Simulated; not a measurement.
# BH4N: molecular dynamics, part 2 of 2

The plan is to follow the molecule's vibrations and see whether its bonds hold. The start is relaxed first. Runs: 250 steps of 1 fs under a Langevin thermostat at 300 K; 250 steps of 0.25 fs under a Langevin thermostat at 300 K. SMILES of the start: BN.

RKS LDA/def2-mTZVP.

## (6) Snapshots as a file

Positions (Å) and forces (eV/Å):

```xyz
6
time_fs=31.0 T=217 dE=0.0911
B    -0.046    0.053   -0.052   -0.616   -0.563   -0.402
H    -0.092   -0.400    1.060    0.017    0.032    0.145
H     0.994    0.509   -0.463   -0.290    0.202   -0.226
N    -1.212   -0.135   -0.814   -0.344    0.018    0.391
H    -2.045   -0.605   -0.380    0.881    0.571   -0.521
H    -1.414    0.212   -1.771    0.353   -0.259    0.613
6
time_fs=62.0 T=252 dE=0.1002
B    -0.100    0.065   -0.105    0.298   -0.852   -0.466
H     0.091   -0.553    0.950   -0.479    0.421   -0.433
H     0.811    0.780   -0.514   -0.587    0.004    0.129
N    -1.165   -0.257   -0.965    1.288    1.035    0.026
H    -1.878   -0.939   -0.760   -0.412   -0.308    0.117
H    -1.228    0.160   -1.912   -0.108   -0.298    0.626
6
time_fs=94.0 T=228 dE=0.1501
B    -0.251    0.042   -0.193    0.408   -0.799   -0.672
H     0.049   -0.586    0.776   -0.531   -0.270    0.394
H     0.523    0.929   -0.414   -0.304    0.458   -0.356
N    -1.163   -0.425   -1.144   -0.210   -0.574    1.396
H    -1.831   -1.217   -1.024    0.741    0.574    0.143
H    -1.334    0.049   -2.005   -0.104    0.611   -0.906
6
time_fs=125.0 T=249 dE=0.1683
B    -0.409    0.019   -0.327    0.528   -0.930    0.458
H    -0.102   -0.631    0.696   -0.574    0.224   -0.643
H     0.162    1.094   -0.354   -0.513   -0.063   -0.574
N    -1.179   -0.610   -1.320    0.918    2.302   -0.168
H    -1.566   -1.512   -1.165   -0.488   -1.107    0.021
H    -1.405   -0.183   -2.247    0.129   -0.427    0.907
6
time_fs=156.0 T=261 dE=0.1232
B    -0.532   -0.057   -0.381   -0.571    0.670   -1.466
H    -0.266   -0.555    0.624    0.257   -0.910    0.987
H    -0.222    1.121   -0.500   -0.265   -0.349   -0.245
N    -1.211   -0.731   -1.406   -0.055   -0.089   -0.726
H    -1.439   -1.749   -1.459    0.238    0.866    0.498
H    -1.482   -0.287   -2.316    0.397   -0.188    0.953
6
time_fs=188.0 T=204 dE=0.1472
B    -0.639   -0.039   -0.399   -0.185   -1.601    0.680
H    -0.193   -0.488    0.700   -0.365    0.196   -1.183
H    -0.688    1.133   -0.559    0.084    0.476   -0.245
N    -1.194   -0.871   -1.397    0.858    0.873    1.768
H    -1.383   -1.864   -1.362    0.178   -0.345    0.180
H    -1.633   -0.413   -2.160   -0.570    0.402   -1.200
6
time_fs=219.0 T=223 dE=0.1564
B    -0.684    0.058   -0.430   -0.723    1.129    0.884
H    -0.186   -0.363    0.583    0.303   -0.148   -0.139
H    -0.916    1.310   -0.429    0.250   -1.245   -0.542
N    -1.198   -0.860   -1.325   -0.272    1.885   -0.762
H    -1.033   -1.832   -1.203    0.064   -1.240   -0.056
H    -1.712   -0.588   -2.187    0.379   -0.381    0.615
6
time_fs=250.0 T=216 dE=0.1967
B    -0.746    0.175   -0.443   -0.058   -1.455    0.874
H    -0.173   -0.157    0.563    0.543   -0.258   -0.224
H    -1.161    1.262   -0.355   -0.549    0.862   -0.651
N    -1.094   -0.790   -1.385    0.367    0.021   -0.257
H    -0.667   -1.747   -1.464   -0.643    1.115    0.236
H    -1.740   -0.546   -2.148    0.341   -0.285    0.022
```

On run 1: Against a set 300 K the second half averages 231 K with a spread of 49 K; 25 meV/atom has gone into potential energy, and a thermostat that acts over some 200 fs has not made it up in 250 fs. No bond forms or breaks.

## (7) Run 2

250 steps of 0.25 fs under a Langevin thermostat at 300 K, starting from the last frame of an earlier run, with new velocities. H is given a mass of 2.014 u.

input.yaml

```yaml
crystal:
  periodic: [false, false, false]
  atoms:
    - { symbol: B, position_ang: [-0.746284, 0.174877, -0.442727] }
    - { symbol: H, position_ang: [-0.173279, -0.156961, 0.563388] }
    - { symbol: H, position_ang: [-1.161087, 1.26184, -0.355291] }
    - { symbol: "N", position_ang: [-1.09443, -0.789678, -1.385088] }
    - { symbol: H, position_ang: [-0.667026, -1.746955, -1.463605] }
    - { symbol: H, position_ang: [-1.740534, -0.546175, -2.147565] }
basis:
  gaussian: { orbitals: def2-mTZVP }
hamiltonian:
  xc: lda
md:
  timestep: 0.25
  n_steps: 250
  ensemble: nvt_langevin
  temperature: 300.0
  initial_velocities: maxwell_boltzmann
  seed: 810509
  friction: 0.05
  masses: [{ species: H, mass: 2.014 }]
```

Run with:

```console
$ dft run input.yaml --threads 1 --pin off --max-ram 2048MiB --backend cpu --events-out ev --progress --plain --runs-dir out
```

The log of the run, cut to the lines that bear on the results:

```text
Warning: RAYON_NUM_THREADS=1 ignored (pool sized by the plan → 1); use --threads N
[...]
Functional definition: SPW92
[...]
488 factors; their error is unknown
[...]
mean field -2211.70929179 eV, -81.2788173229 hartree, gradient 2.2e-5 eV, S^2 0.000000; 0 other end points of the search recorded, 0 dependent functions left out
[...]
reference -2211.70932545 eV, -81.2788185597 hartree; 8, 8 occupied and 42, 42 virtual orbitals, 488 factors
md step     0: t =     0.00 fs  T =   250.0 K  F+E_penalty+E_count = -2211.70929179 eV  E_kin = 0.193890 eV  (23 SCF iters)
[...]
md step    31: t =     7.75 fs  T =   249.1 K  F+E_penalty+E_count = -2211.77781585 eV  E_kin = 0.193175 eV  (29 SCF iters)
[...]
md step    62: t =    15.50 fs  T =   272.7 K  F+E_penalty+E_count = -2211.79402916 eV  E_kin = 0.211471 eV  (29 SCF iters)
[...]
md step    93: t =    23.25 fs  T =   186.5 K  F+E_penalty+E_count = -2211.72098791 eV  E_kin = 0.144655 eV  (28 SCF iters)
[...]
md step   122: t =    30.50 fs  T =   303.7 K  F+E_penalty+E_count = -2211.83864487 eV  E_kin = 0.235560 eV  (29 SCF iters)
md step   123: t =    30.75 fs  T =   297.5 K  F+E_penalty+E_count = -2211.83880194 eV  E_kin = 0.230755 eV  (29 SCF iters)
```

## (8) The output, continued: dynamics from the last frame of an earlier run

Output, continued, cut to the lines that bear on the results:

```text
md step   124: t =    31.00 fs  T =   303.8 K  F+E_penalty+E_count = -2211.83920758 eV  E_kin = 0.235595 eV  (29 SCF iters)
[...]
md step   155: t =    38.75 fs  T =   196.1 K  F+E_penalty+E_count = -2211.79378556 eV  E_kin = 0.152104 eV  (21 SCF iters)
[...]
md step   186: t =    46.50 fs  T =   305.2 K  F+E_penalty+E_count = -2211.85924910 eV  E_kin = 0.236664 eV  (28 SCF iters)
[...]
md step   217: t =    54.25 fs  T =   213.0 K  F+E_penalty+E_count = -2211.76444173 eV  E_kin = 0.165216 eV  (29 SCF iters)
[...]
md step   248: t =    62.00 fs  T =   214.4 K  F+E_penalty+E_count = -2211.64944136 eV  E_kin = 0.166280 eV  (28 SCF iters)
md step   249: t =    62.25 fs  T =   218.0 K  F+E_penalty+E_count = -2211.65385327 eV  E_kin = 0.169073 eV  (28 SCF iters)
[...]
md step   250: t =    62.50 fs  T =   221.5 K  F+E_penalty+E_count = -2211.65867625 eV  E_kin = 0.171801 eV  (24 SCF iters)
Total energy: -2211.65870893 eV, -81.2769584371 hartree
Atom 0 at    -0.620935     0.167244    -0.463572 Å, force    -0.170251     2.369841     0.059965 eV/Å
Atom 1 at     0.222566    -0.112230     0.286343 Å, force     0.406359    -0.339978     1.080960 eV/Å
Atom 2 at    -1.079463     1.282928    -0.544802 Å, force    -0.054468    -0.042713     0.142892 eV/Å
Atom 3 at    -0.894882    -0.722371    -1.427405 Å, force     0.727756    -2.578019    -0.992380 eV/Å
Atom 4 at    -0.387836    -1.620612    -1.313074 Å, force    -0.421636     0.308206    -0.467183 eV/Å
Atom 5 at    -1.284752    -0.634777    -2.363404 Å, force    -0.487760     0.282663     0.175745 eV/Å
Dipole moment:    -0.007313    -0.328003    -0.342278 e Å
```

Run time: 2.2 min. Hardware: 1 thread of Arm Neoverse V1, shared host; peak memory 0.082 GiB.

## (9) Frames and traces

One step in 10; energies are changes from step 0:

```csv
time (fs),T (K),potential energy change (meV/atom)
0.0,250,0.0
2.5,233,-0.2
5.0,133,-1.2
7.5,234,-11.0
10.0,145,-10.5
12.5,270,-19.6
15.0,315,-19.1
17.5,222,-2.9
20.0,175,-4.1
22.5,164,-1.6
25.0,251,-8.3
27.5,277,-14.7
30.0,346,-21.5
32.5,251,-20.4
35.0,186,-14.2
37.5,167,-11.1
40.0,260,-18.3
42.5,260,-21.9
45.0,377,-24.9
47.5,309,-23.5
50.0,234,-21.8
52.5,238,-16.6
55.0,247,-5.9
57.5,272,3.5
60.0,245,11.6
62.5,222,8.4
```

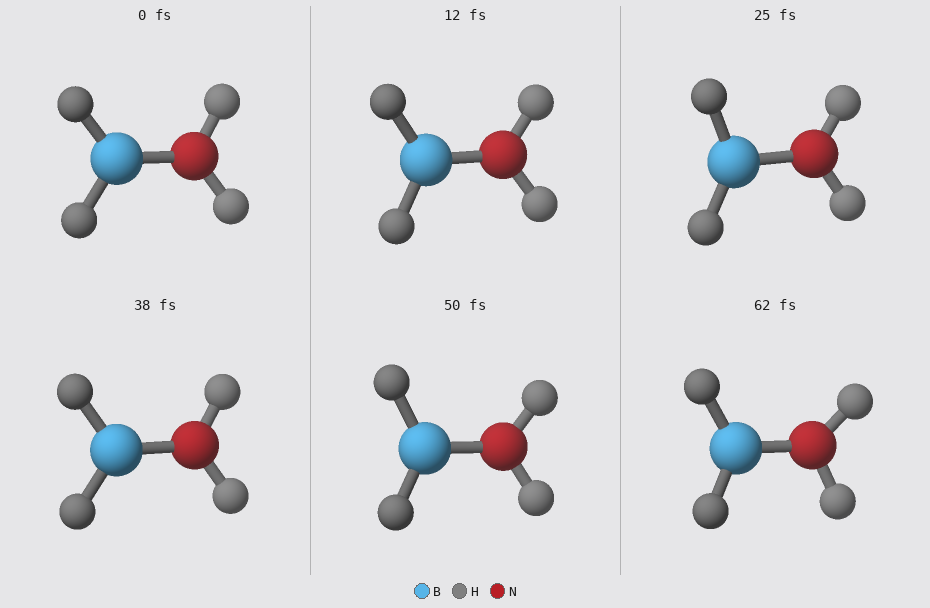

Six frames of the run, seen from a chosen angle. Sticks join atoms within a bonding distance in each frame.

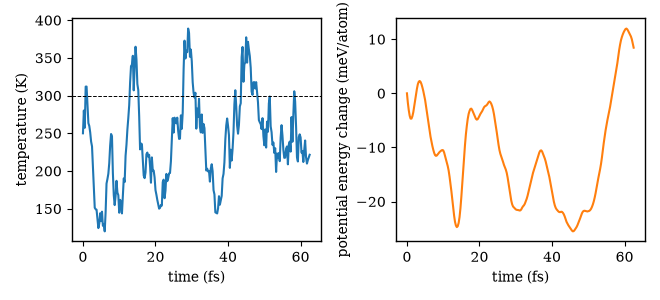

Traces against time; each panel has its own scale. The dashed line is the set temperature.

## (10) Positions and forces

Extended XYZ, with forces in eV/Å:

```xyz
6
time_fs=7.8 T=249 dE=-0.0685
B    -0.781    0.147   -0.423    0.320    1.209    1.280
H    -0.131   -0.213    0.514    0.279   -0.204    0.124
H    -1.113    1.350   -0.372   -0.128   -0.931   -0.525
N    -1.083   -0.771   -1.379   -0.287   -0.707   -1.208
H    -0.718   -1.729   -1.473   -0.019    0.349    0.541
H    -1.659   -0.568   -2.192   -0.165    0.284   -0.212
6
time_fs=15.5 T=273 dE=-0.0847
B    -0.772    0.134   -0.398    1.202    0.106    0.825
H    -0.012   -0.289    0.496   -0.580    0.365   -0.474
H    -1.096    1.273   -0.516   -0.323    0.271    0.235
N    -1.069   -0.736   -1.402   -1.058    1.092   -0.637
H    -0.700   -1.640   -1.441    0.684   -2.038    0.029
H    -1.679   -0.542   -2.198    0.074    0.203    0.022
6
time_fs=23.5 T=190 dE=-0.0144
B    -0.741    0.141   -0.373   -0.089    0.082   -1.458
H    -0.004   -0.274    0.503   -0.292    0.316   -0.140
H    -1.144    1.260   -0.648    0.091   -0.057    0.838
N    -1.056   -0.716   -1.430    1.358   -1.992    1.567
H    -0.707   -1.712   -1.424   -0.484    1.095   -0.016
H    -1.718   -0.580   -2.163   -0.585    0.556   -0.791
6
time_fs=31.2 T=256 dE=-0.1299
B    -0.716    0.165   -0.408   -0.129   -1.056   -0.059
H    -0.071   -0.190    0.553    0.155    0.021   -0.269
H    -1.206    1.237   -0.461   -0.199    0.554   -0.061
N    -1.025   -0.744   -1.423   -0.965    1.465   -0.341
H    -0.686   -1.688   -1.494    0.177   -0.604    0.033
H    -1.726   -0.487   -2.164    0.962   -0.379    0.697
6
time_fs=39.0 T=212 dE=-0.0885
B    -0.699    0.168   -0.442   -0.580   -0.191    1.030
H    -0.080   -0.126    0.559    0.354   -0.231   -0.453
H    -1.277    1.215   -0.345   -0.029    0.242   -0.506
N    -1.005   -0.743   -1.435    0.633   -0.355    0.087
H    -0.568   -1.684   -1.491   -0.428    0.677   -0.046
H    -1.637   -0.512   -2.201    0.050   -0.143   -0.113
6
time_fs=47.0 T=318 dE=-0.1463
B    -0.682    0.170   -0.437   -1.245    0.250   -1.074
H     0.062   -0.116    0.423    0.466   -0.163    0.539
H    -1.295    1.240   -0.495    0.421   -0.443    0.066
N    -0.969   -0.770   -1.431    0.614    0.138    0.157
H    -0.473   -1.666   -1.490   -0.130    0.138    0.073
H    -1.501   -0.581   -2.284   -0.126    0.080    0.239
6
time_fs=54.8 T=261 dE=-0.0413
B    -0.673    0.163   -0.460    1.020    0.694    0.882
H     0.211   -0.127    0.355   -0.692    0.154   -0.140
H    -1.173    1.236   -0.545   -0.221    0.366    0.144
N    -0.935   -0.761   -1.413   -0.063   -0.518   -1.041
H    -0.406   -1.606   -1.431    0.571   -1.110    0.145
H    -1.364   -0.641   -2.324   -0.616    0.415    0.009
6
time_fs=62.5 T=222 dE=0.0506
B    -0.621    0.167   -0.464   -0.170    2.370    0.060
H     0.223   -0.112    0.286    0.406   -0.340    1.081
H    -1.079    1.283   -0.545   -0.054   -0.043    0.143
N    -0.895   -0.722   -1.427    0.728   -2.578   -0.992
H    -0.388   -1.621   -1.313   -0.422    0.308   -0.467
H    -1.285   -0.635   -2.363   -0.488    0.283    0.176
```

On run 2: Against a set 300 K the second half averages 249 K with a spread of 50 K. No bond forms or breaks.

## (11) Results

The summary covers parts 1 to 2.

| quantity | value |
| --- | --- |
| relaxation of the start | 6 moves, 1.558 eV lower |
| run 1: length | 250 steps of 1 fs |
| run 1: temperature, first and last step | 250 and 216 K |
| run 1: temperature, second half | mean 231 K, from 130 to 370 K |
| run 1: potential energy, second half | +25 meV/atom from this run's first step |
| run 1: bonds formed or broken | 0 |
| run 2: length | 250 steps of 0.25 fs |
| run 2: temperature, first and last step | 250 and 222 K |
| run 2: temperature, second half | mean 249 K, from 144 to 377 K |
| run 2: potential energy, second half | -13 meV/atom from this run's first step |
| run 2: bonds formed or broken | 0 |

What this shows: Mean temperatures of the second halves: 231 K, 249 K. No bond formed or broke in any run. 62 fs on 6 atoms is far too short and small for converged averages. The nuclei move classically, without zero-point motion, which matters most for hydrogen.
